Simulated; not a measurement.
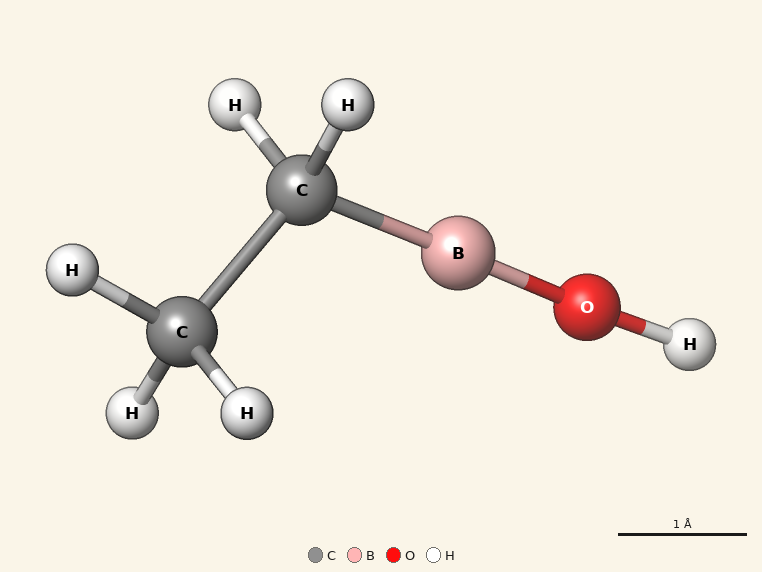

Starting geometry of the run.

Input file:

```yaml
crystal:
  periodic: [false, false, false]
  atoms:
    - {symbol: C, position_ang: [-1.195201, 0.686763, 0.012645]}
    - {symbol: C, position_ang: [0.262051, 0.429167, 0.485425]}
    - {symbol: B, position_ang: [0.934845, -0.758391, -0.141583]}
    - {symbol: O, position_ang: [1.475613, -1.744456, -0.670540]}
    - {symbol: H, position_ang: [-1.859267, -0.165194, 0.250769]}
    - {symbol: H, position_ang: [-1.579338, 1.578702, 0.542258]}
    - {symbol: H, position_ang: [-1.243023, 0.886795, -1.074192]}
    - {symbol: H, position_ang: [0.924865, 1.304786, 0.280791]}
    - {symbol: H, position_ang: [1.934670, -2.508829, -1.059121]}
    - {symbol: H, position_ang: [0.317185, 0.268853, 1.589585]}
basis:
  gaussian: {orbitals: def2-TZVP}
total_charge: 1
hamiltonian: {xc: pbe0, dispersion: d4}
relax: {f_tol: 0.005, max_steps: 200}
```

It was started with:

```sh
dft run in.yaml --threads 2 --pin off --events-out ev --progress --plain --max-ram 4352MiB
```

What the program printed (its end):

```
944 factors; their error is unknown
mean field -4884.64140737 eV, -179.5072607921 hartree, gradient 7.7e-6 eV, S^2 0.000000; 1 other end points of the search recorded, 0 dependent functions left out
the calculation of the forces begins
reference -4884.64143358 eV, -179.5072617552 hartree; 15, 15 occupied and 145, 145 virtual orbitals, 944 factors
Total energy: -4884.74006968 eV, -179.5108865649 hartree
Atom 0 at    -1.174444     0.678681     0.015735 Å, force    -0.000035     0.000279    -0.000429 eV/Å
Atom 1 at     0.277304     0.419843     0.485738 Å, force     0.000286    -0.000034     0.000677 eV/Å
Atom 2 at     0.888737    -0.771421    -0.173591 Å, force    -0.000861     0.002703     0.001708 eV/Å
Atom 3 at     1.291194    -1.774967    -0.782379 Å, force     0.001735    -0.003604    -0.001935 eV/Å
Atom 4 at    -1.826899    -0.161246     0.251664 Å, force    -0.000159     0.000049     0.000150 eV/Å
Atom 5 at    -1.545184     1.558248     0.540361 Å, force    -0.000177    -0.000067    -0.000100 eV/Å
Atom 6 at    -1.219111     0.874346    -1.055038 Å, force    -0.000337     0.000170    -0.000083 eV/Å
Atom 7 at     0.926594     1.280820     0.275261 Å, force    -0.000215    -0.000161     0.000241 eV/Å
Atom 8 at     2.030275    -2.380398    -0.912629 Å, force    -0.000482     0.000461     0.000045 eV/Å
Atom 9 at     0.323934     0.254292     1.570915 Å, force     0.000246     0.000204    -0.000275 eV/Å
Dipole moment:     0.649867    -0.404705    -0.015836 e Å
```

The PBE0-D4/def2-TZVP run behind this (10 atoms in its input) took 46 s on 2 threads of Arm Neoverse V1. The host was shared with other jobs. The program was a development build.
